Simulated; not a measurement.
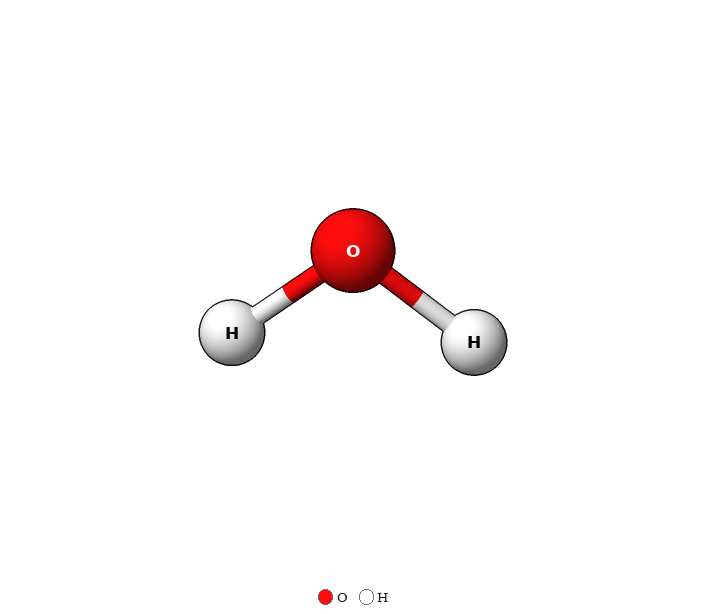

Sticks follow a distance rule. Harmonic vibrations computed with RKS PBE0-D4/def2-TZVP at a stationary point of the same level.

Minimum or transition state?

Answer. A minimum: no imaginary frequency, and the lowest mode lies at 1623 cm⁻¹.

How many vibrational modes are there, and where do they lie?

Answer. 3 modes: 1623, 3852, 3959 cm⁻¹.

Run time: the PBE0-D4/def2-TZVP vibrational analysis behind this (3 atoms in its input) took 0.6 s on 4 threads of Arm Neoverse V1. The host was shared with other jobs. The program was a development build.
